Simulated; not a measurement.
# C₉H₆N₂: what the fields show

```xyz
17

C     3.4029   -1.4062    2.6182
C     2.1967   -0.9054    2.6591
C     0.9808   -0.4006    2.6944
C     0.1783   -0.0316    1.5139
C     0.6566   -0.1903    0.1959
C    -0.1572    0.1795   -0.8676
C    -1.4275    0.6989   -0.6045
C    -1.8139    0.8188    0.7381
C    -3.1199    1.3513    1.0592
N    -4.1725    1.7813    1.2875
N    -1.0379    0.4656    1.7694
H     3.5703   -2.4892    2.5783
H     4.2895   -0.7612    2.6303
H     0.4858   -0.2232    3.6554
H     1.6546   -0.5995    0.0296
H     0.1901    0.0664   -1.8970
H    -2.1036    1.0037   -1.4041
```

Geometry: B3LYP-D3(BJ)/def2-SVP.

These are results of an electronic-structure code, isolated molecule in a Gaussian basis; Kohn-Sham density functional theory, functional PBE0, not measurements.

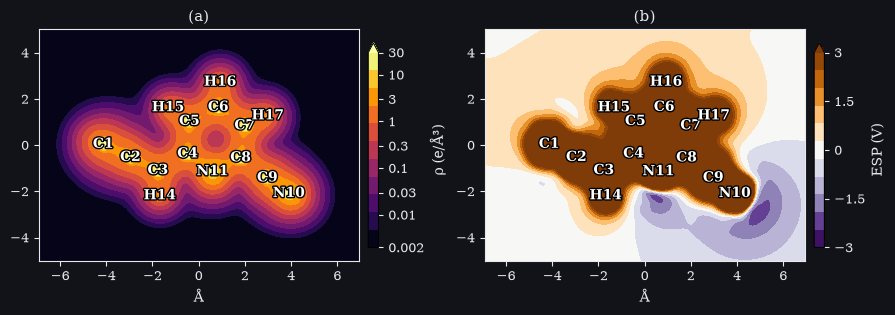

Figure 1. (a) electron density; (b) molecular electrostatic potential on the plane of atoms C5, C6 and C7.

Q: Read the bonding off the picture.

A: The plane passes through C, N and H nuclei.
C–N (1.16 Å): the density is about 3.5 e/Å³ at the midpoint.
C–C (1.31 Å): ρ is about 2.3 e/Å³ halfway.
C–H (1.09 Å): the density is about 2 e/Å³ at the midpoint.
C–N (1.34 Å): the density is about 2.4 e/Å³ at the midpoint.
C–C (1.39 Å): ρ is about 2.1 e/Å³ halfway.
In this plane, outside the dense part of the molecule, the potential is most negative (−2.2 V) near N11.

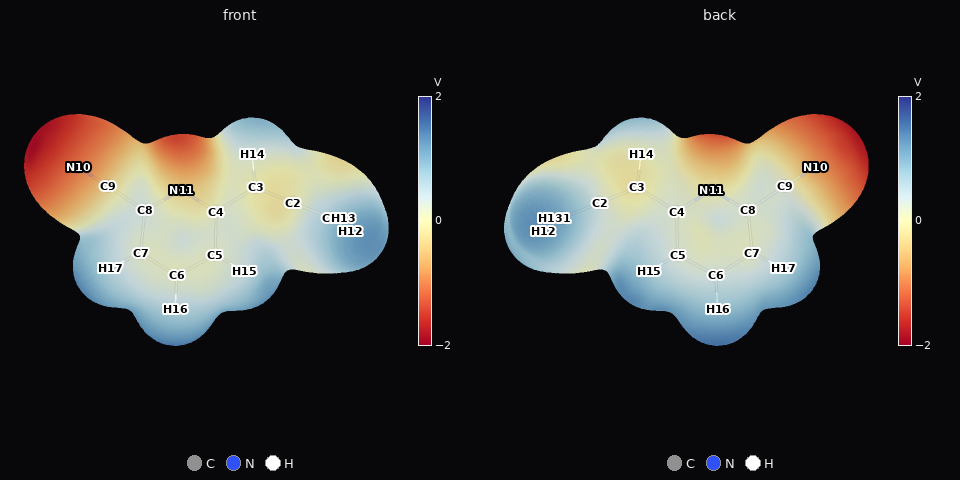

Figure 2. The electrostatic potential painted on the density surface at 0.002 e/bohr³, seen from the front and from behind; the colour scale runs from red (negative) to blue (positive).

Q: Where is the surface potential most negative and most positive?

A: The most negative region (about −1.9 V) lies over N10, the most positive (about +1.5 V) over H16. N10 is a likely acceptor of a hydrogen bond.

Q: What dipole moment does the calculation give?

A: Its dipole moment is 6.35 D.

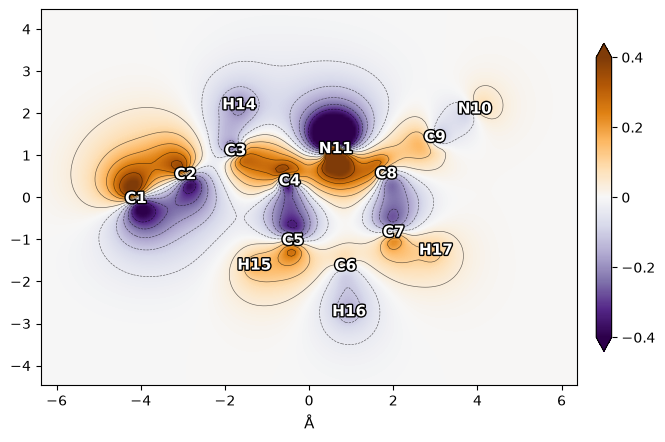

Figure 3. The HOMO−1 on the plane of atoms C4, N11 and C8 (values in Å⁻³ᐟ²; the overall sign is arbitrary).

Q: Where does this orbital lie, and at what energy?

A: Its weight (Hirshfeld) is mainly on N11 (about 40 %), C1 (about 15 %), C2 (about 10 %) and C4 (about 5 %). Its energy is −8.17 eV.

Time and hardware: the run behind this (17 atoms in its input) needed 6.6 s of wall time on 8 threads of Arm Neoverse V1. Command: `dft run input.yaml --threads 8 --pin off --max-ram 13920MiB --events-out events.jsonl --progress --plain --runs-dir runs`. The host was shared, so the time is rough. The program was a development build.
